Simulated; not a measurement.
# Geometry relaxation, with input and output: BBrF2

System: BBrF2, SMILES FB(F)Br.
Method: B3LYP/6-31G*, RKS.

The geometry comes from this level: PBE0-D4/def2-TZVP.

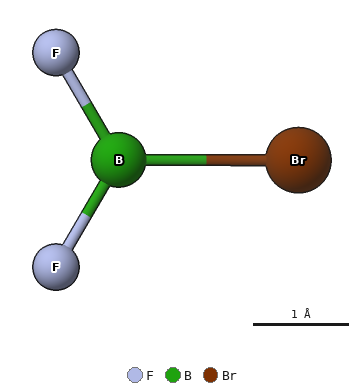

The structure as given in the input (ball-and-stick view, seen on its broad side). Bond lengths as drawn: B–Br 1.90 Å and B–F 1.31 Å.

**The input**
```yaml
crystal:
  periodic: [false, false, false]
  atoms:
    - {symbol: F, position_ang: [-0.215650, -1.366490, -0.109870]}
    - {symbol: B, position_ang: [-0.127940, -0.063330, -0.022770]}
    - {symbol: F, position_ang: [-1.212420, 0.659630, -0.144250]}
    - {symbol: Br, position_ang: [1.556010, 0.770190, 0.276890]}
basis:
  gaussian: {orbitals: "6-31G*"}
output: {orbitals: {seedname: orbitals}}
hamiltonian: {xc: {name: B3LYP}}
relax: {f_tol: 0.002}
```

Run as:
```bash
dft run job.yaml --threads 1 --pin off --max-ram 3480MiB --events-out events.jsonl --progress --plain --runs-dir runs
```

**Log**
```
The last accepted step is kept in runs//last_step.txt (removed where the run ends without a failure and the disk answers)
Functional definition: B3LYP
  name "B3LYP"
  parameter a0 = 0.2
  parameter ax = 0.72
  parameter ac = 0.81
  exchange = (1 - a0 - ax)*slater_x + ax*b88_x + a0*exact_x
  correlation = (1 - ac)*vwn_rpa_c + ac*lyp_c
779 factors; integrals over basis functions are off by at most 1.7e-4 eV
mean field evaluation 1: about -76151.2281 eV, gradient 3.4e1 eV
mean field evaluation 2: about -76149.1039 eV, gradient 5.2e1 eV
mean field evaluation 4: about -76152.9054 eV, gradient 8.0e-1 eV
mean field evaluation 8: about -76152.9188 eV, gradient 9.6e-3 eV
mean field -76152.91879162 eV, -2798.5681472897 hartree, gradient 1.9e-5 eV, S^2 0.000000; 0 other end points of the search recorded, 0 dependent functions left out
the calculation of the forces begins
reference -76152.91895648 eV, -2798.5681533481 hartree; 29, 29 occupied and 51, 51 virtual orbitals, 779 factors
relax step   1: F+E_penalty+E_count = -76152.91879162 eV  Δ(F+E_penalty+E_count) = +0.000e0 eV  max|allowed force component| = 3.755e-1 eV/Å  Δτ_max = 0.0000 Å  (24 SCF iters, accepted)
these checks for a lower state are left out or cut short: starts, cluster_reference, orbital_swaps, neighbouring_geometries, increment
779 factors; integrals over basis functions are off by at most 1.7e-4 eV
mean field evaluation 16: about -76152.9116 eV, gradient 1.2e-3 eV
mean field -76152.92408794 eV, -2798.5683419259 hartree, gradient 7.5e-5 eV, S^2 0.000000; 0 other end points of the search recorded, 0 dependent functions left out
the calculation of the forces begins
reference -76152.92425298 eV, -2798.5683479910 hartree; 29, 29 occupied and 51, 51 virtual orbitals, 779 factors
relax step   2: F+E_penalty+E_count = -76152.92408794 eV  Δ(F+E_penalty+E_count) = -5.296e-3 eV  max|allowed force component| = 1.132e-1 eV/Å  Δτ_max = 0.0107 Å  (26 SCF iters, accepted)
these checks for a lower state are left out or cut short: starts, cluster_reference, orbital_swaps, neighbouring_geometries, increment
779 factors; integrals over basis functions are off by at most 1.7e-4 eV
mean field -76152.92472295 eV, -2798.5683652623 hartree, gradient 1.3e-5 eV, S^2 0.000000; 0 other end points of the search recorded, 0 dependent functions left out
the calculation of the forces begins
reference -76152.92488808 eV, -2798.5683713307 hartree; 29, 29 occupied and 51, 51 virtual orbitals, 779 factors
relax step   3: F+E_penalty+E_count = -76152.92472295 eV  Δ(F+E_penalty+E_count) = -6.350e-4 eV  max|allowed force component| = 3.961e-2 eV/Å  Δτ_max = 0.0041 Å  (23 SCF iters, accepted)
these checks for a lower state are left out or cut short: starts, cluster_reference, orbital_swaps, neighbouring_geometries, increment
779 factors; integrals over basis functions are off by at most 1.7e-4 eV
mean field evaluation 32: about -76152.9248 eV, gradient 8.1e-5 eV
mean field -76152.92476413 eV, -2798.5683667753 hartree, gradient 8.1e-5 eV, S^2 0.000000; 0 other end points of the search recorded, 0 dependent functions left out
the calculation of the forces begins
reference -76152.92492927 eV, -2798.5683728443 hartree; 29, 29 occupied and 51, 51 virtual orbitals, 779 factors
relax step   4: F+E_penalty+E_count = -76152.92476413 eV  Δ(F+E_penalty+E_count) = -4.117e-5 eV  max|allowed force component| = 5.211e-3 eV/Å  Δτ_max = 0.0012 Å  (19 SCF iters, accepted)
these checks for a lower state are left out or cut short: starts, cluster_reference, orbital_swaps, neighbouring_geometries, increment
779 factors; integrals over basis functions are off by at most 1.7e-4 eV
mean field -76152.92476501 eV, -2798.5683668079 hartree, gradient 9.4e-6 eV, S^2 0.000000; 0 other end points of the search recorded, 0 dependent functions left out
the calculation of the forces begins
reference -76152.92493015 eV, -2798.5683728767 hartree; 29, 29 occupied and 51, 51 virtual orbitals, 779 factors
relax step   5: F+E_penalty+E_count = -76152.92476501 eV  Δ(F+E_penalty+E_count) = -8.858e-7 eV  max|allowed force component| = 2.579e-4 eV/Å  Δτ_max = 0.0001 Å  (18 SCF iters, accepted)
```

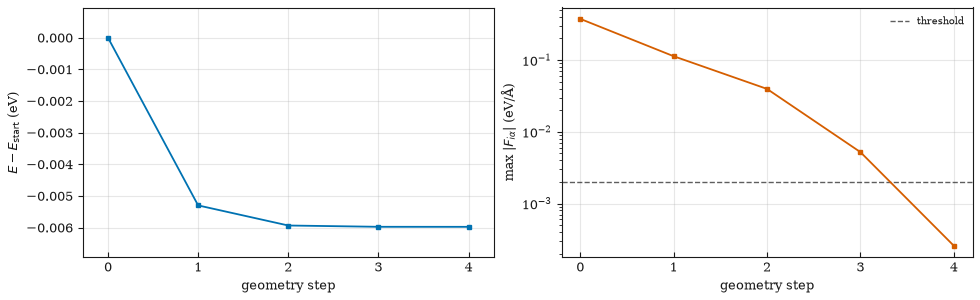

Progress of the relaxation, step by step (the first geometry is step 0 here and step 1 in the log). Over 4 geometry steps the energy falls by 0.006 eV. Largest force component: 0.38 eV/Å at the start, 0.00026 eV/Å at the end. The atom that moves furthest after the best rigid fit is Br4 (0.014 Å). By element the largest moves are Br 0.014 Å, F 0.008 Å, B 0.007 Å. Distances before and after: B2–Br4 1.903 → 1.924 Å, B2–F3 1.309 → 1.314 Å. (Atoms are counted from 1 in the order of the input.)

```
779 factors; integrals over basis functions are off by at most 1.7e-4 eV
mean field -76152.92476501 eV, -2798.5683668079 hartree, gradient 9.4e-6 eV, S^2 0.000000; 1 other end points of the search recorded, 0 dependent functions left out
the calculation of the forces begins
reference -76152.92493015 eV, -2798.5683728767 hartree; 29, 29 occupied and 51, 51 virtual orbitals, 779 factors
Total energy: -76152.92493015 eV, -2798.5683728767 hartree
Atom 0 at    -0.216009    -1.374378    -0.110397 Å, force     0.000120    -0.000258    -0.000004 eV/Å
Atom 1 at    -0.133791    -0.066226    -0.023814 Å, force     0.000201     0.000100     0.000055 eV/Å
Atom 2 at    -1.218879     0.664142    -0.144988 Å, force    -0.000131     0.000252    -0.000013 eV/Å
Atom 3 at     1.568679     0.776462     0.279199 Å, force    -0.000190    -0.000094    -0.000039 eV/Å
Dipole moment:    -0.034766    -0.017209    -0.006189 e Å
```

**Trajectory as extended XYZ (Å, eV, eV/Å), 5 frames, from step=1 to step=5**
```
4
Properties=species:S:1:pos:R:3:forces:R:3 step=1 energy=-76152.91879
F    -0.2157   -1.3665   -0.1099    0.0113  -0.3112  -0.0160
B    -0.1279   -0.0633   -0.0228   -0.1474  -0.0729  -0.0262
F    -1.2124    0.6596   -0.1442   -0.2394   0.1983  -0.0246
Br    1.5560    0.7702    0.2769    0.3755   0.1859   0.0668
4
Properties=species:S:1:pos:R:3:forces:R:3 step=2 energy=-76152.92409
F    -0.2173   -1.3716   -0.1104    0.0271  -0.0826  -0.0005
B    -0.1307   -0.0647   -0.0232   -0.0915  -0.0453  -0.0167
F    -1.2174    0.6614   -0.1449   -0.0489   0.0719  -0.0031
Br    1.5655    0.7749    0.2786    0.1132   0.0560   0.0203
4
Properties=species:S:1:pos:R:3:forces:R:3 step=3 energy=-76152.92472
F    -0.2171   -1.3741   -0.1104    0.0180   0.0086   0.0009
B    -0.1327   -0.0657   -0.0240   -0.0396  -0.0195  -0.0010
F    -1.2193    0.6631   -0.1449    0.0178   0.0090   0.0009
Br    1.5691    0.7767    0.2793    0.0038   0.0019  -0.0009
4
Properties=species:S:1:pos:R:3:forces:R:3 step=4 energy=-76152.92476
F    -0.2161   -1.3743   -0.1104    0.0011  -0.0052  -0.0001
B    -0.1338   -0.0662   -0.0238    0.0049   0.0024   0.0008
F    -1.2189    0.6640   -0.1450   -0.0035   0.0040  -0.0003
Br    1.5688    0.7765    0.2792   -0.0025  -0.0012  -0.0004
4
Properties=species:S:1:pos:R:3:forces:R:3 step=5 energy=-76152.92477
F    -0.2160   -1.3744   -0.1104    0.0001  -0.0003   0.0000
B    -0.1338   -0.0662   -0.0238    0.0002   0.0001   0.0001
F    -1.2189    0.6641   -0.1450   -0.0001   0.0003   0.0000
Br    1.5687    0.7765    0.2792   -0.0002  -0.0001   0.0000
```

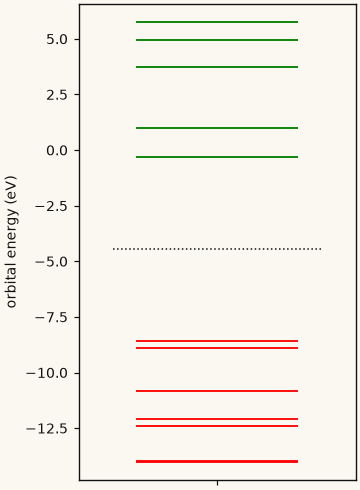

Orbital energies near the frontier; the dotted line parts filled from empty levels, and levels within 0.02 eV of each other stand side by side. Highest filled −8.56 eV, lowest empty −0.31 eV, 8.25 eV apart.

**Results in brief**

```csv
quantity,value
outcome,converged
total energy,−2798.568373 hartree
basis functions,80
largest force,0.000 eV/Å
SCF solution under orbital rotations,stable
HOMO,−8.56 eV
LUMO,−0.31 eV
dipole moment,0.19 D
hardware,"1 thread of Arm Neoverse V2, 24 GiB of memory available, shared host"
wall time,16 s
peak memory,0.15 GiB
```
